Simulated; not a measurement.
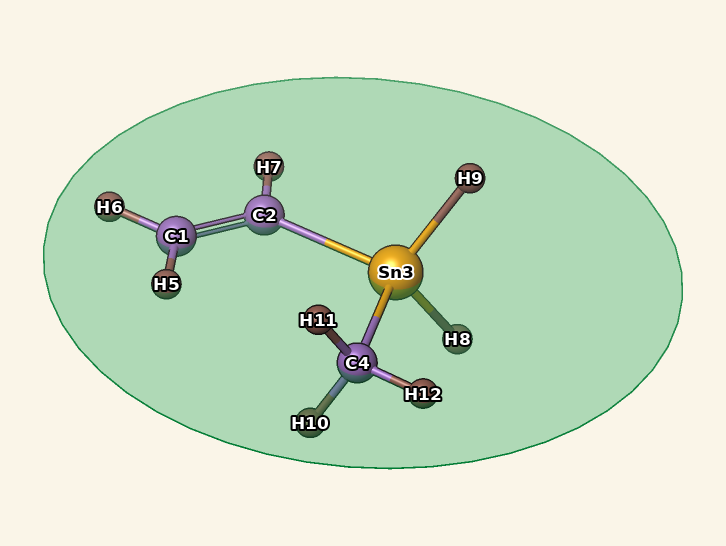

A disc through the centre of mass is drawn in. Depth is shown by fading: the farther an atom, the more it takes the colour of the background. Computed geometry: PBE0-D4/def2-TZVP optimisation.

### Is the plane of the disc a mirror plane of the structure?

Yes. The reflection leaves C1, C2, Sn3, C4, H5, H6, H7, H12 in place and moves H8 ↔ H9; H10 ↔ H11. The point group is Cs.

The PBE0-D4/def2-TZVP relaxation behind this (12 atoms in its input) needed 16 s of wall time on 4 threads of Intel Xeon Platinum 8581C. The host was shared, so the time is rough. The program was a development build.
